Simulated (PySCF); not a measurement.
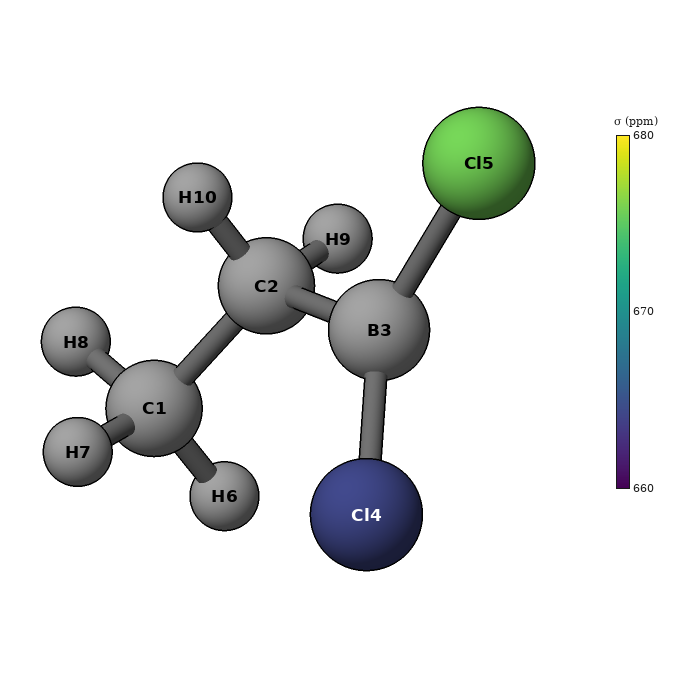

Atoms are coloured by their isotropic NMR shieldings (Cl only, the others grey). Geometry: a frame of a GFN2-xTB molecular-dynamics simulation, not a minimum. Method: GIAO PBE0/pcSseg-1 NMR shielding, non-relativistic, gas phase (PySCF 2.14.0).

Give the isotropic NMR shieldings of the Cl atoms atom by atom.

| atom | σ (ppm) |
| --- | --- |
| Cl4 | 664.3 |
| Cl5 | 675.7 |

Timing: the PBE0/pcSseg-1 NMR shielding run behind this (10 atoms in its input) needed 19 s of wall time on one thread (processor not recorded).
